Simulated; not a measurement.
# Atoms in KI

KI, hexagonal, space group P6₃/mmc (No. 194), with a = 5.975 Å and c = 6.950 Å. This is the relaxed structure, by PBEsol.

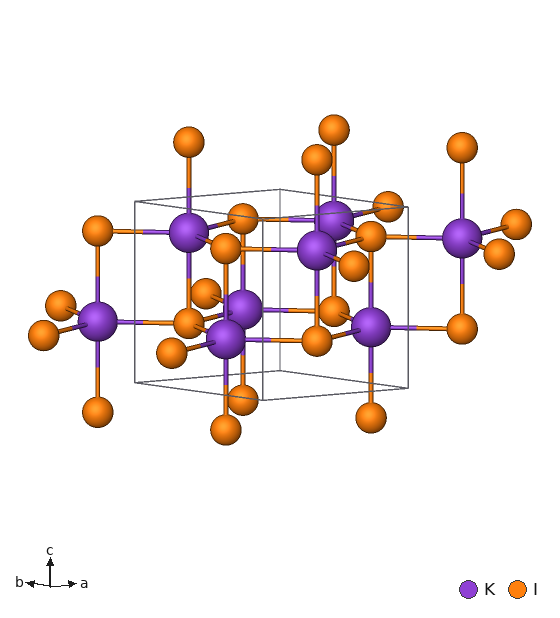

The frame is the conventional cell. Atoms beyond the cell are drawn where they complete the neighbours of those inside.

Around each K lie five I, at the corners of a trigonal bipyramid, 3.45–3.48 Å away. The KI₅ trigonal bipyramids share edges and corners with one another. Each I is bound to five K. The bonds link all atoms into one three-dimensional net.

The conventional cell holds 2 formula units in 214.9 Å³, which makes a density of 2.57 g/cm³. The structure was constructed for the calculation and doesn't come from an experiment.

The run (cell relaxation, PBEsol, KI, 4 atoms, k-mesh 6×6×4, cutoff 420 eV) took 8.6 s on 4 threads of Intel Xeon Platinum 8259CL at 2.50GHz (Skylake/Cascade Lake), shared host.
